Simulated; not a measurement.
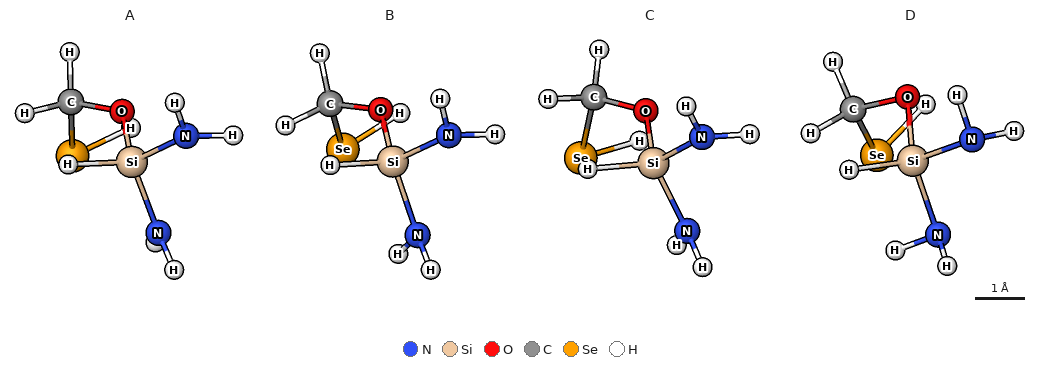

4 geometries from one relaxation of CH$_{8}$N$_{2}$OSeSi, in shuffled order. Style: ball-and-stick. Shown from a free direction.

The run was meant to prepare an end point of a later path (hydrogen shift) calculation, from a guessed geometry; whether the relaxed structure still is that end point isn't judged here.

Method: RHF/def2-SVP. (no spin polarisation; force threshold 0.02 eV/Å; at most 50 steps)

Q: Put them in the order of the run, from the start to the converged end.

A: D, B, A, C. They are steps 0, 3, 6, 18, at +29.9 kcal/mol, +1.89 kcal/mol, +0.36 kcal/mol relative to the last. Over 16 accepted moves (18 points after the start) the energy falls by 29.9 kcal/mol. The largest force component goes from 3.3 to 0.014 eV/Å. The line search rejected the trial steps at points 8, 13 of the run, counted from 0. The largest move after the best rigid fit is that of an H atom, 0.97 Å. Largest moves by element: H 0.97 Å, Se 0.76 Å, O 0.31 Å, C 0.25 Å, N 0.23 Å, Si 0.05 Å. Some distances before and after: C–O 1.458 → 1.367 Å, O–Si 1.745 → 1.668 Å, N–Si 1.781 → 1.706 Å, H–N 1.075 → 1.001 Å. Among the angles between lasting bonds that change: Si–O–C 108.0° → 130.0°, Si–N–H 102.6° → 120.9°, Si–N–H 108.2° → 122.0°. Among other motions, groups turn about O–Si by about 25°.

Limits of the set-up: Hartree-Fock leaves out electron correlation.

Cost: the run behind this (14 atoms in its input) took 88 s (wall time) on 2 threads of Intel Xeon Platinum 8259CL (Skylake/Cascade Lake), with a peak memory of 0.47 GiB. Command: `dft run input.yaml --threads 2 --pin off --max-ram 3072MiB --backend cpu --events-out ev --progress --plain --runs-dir out`. The host was shared, and the program was a development build.
